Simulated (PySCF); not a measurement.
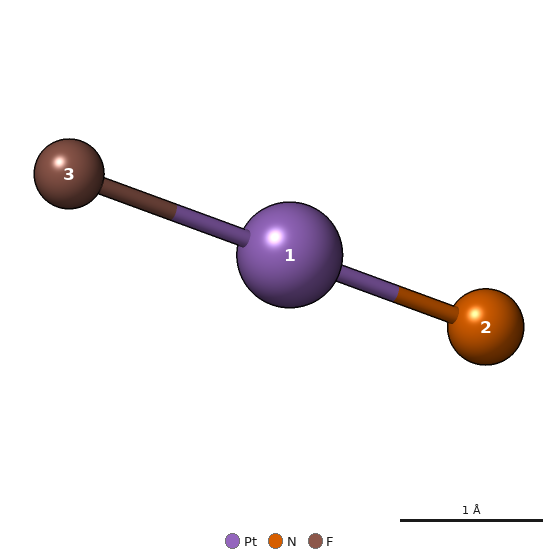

Atoms carry their numbers in the input. Charge 0, singlet. Computed geometry: PBE0/def2-TZVP with core potentials optimisation.

What are the angles N2–Pt1–F3?

| angle | degrees |
| --- | --- |
| N2–Pt1–F3 | 180.0 |

The search tried a few shapes and spins; others may lie lower.

Timing: the run behind this (3 atoms in its input) took 12 s (wall time) on 4 threads (processor not recorded).
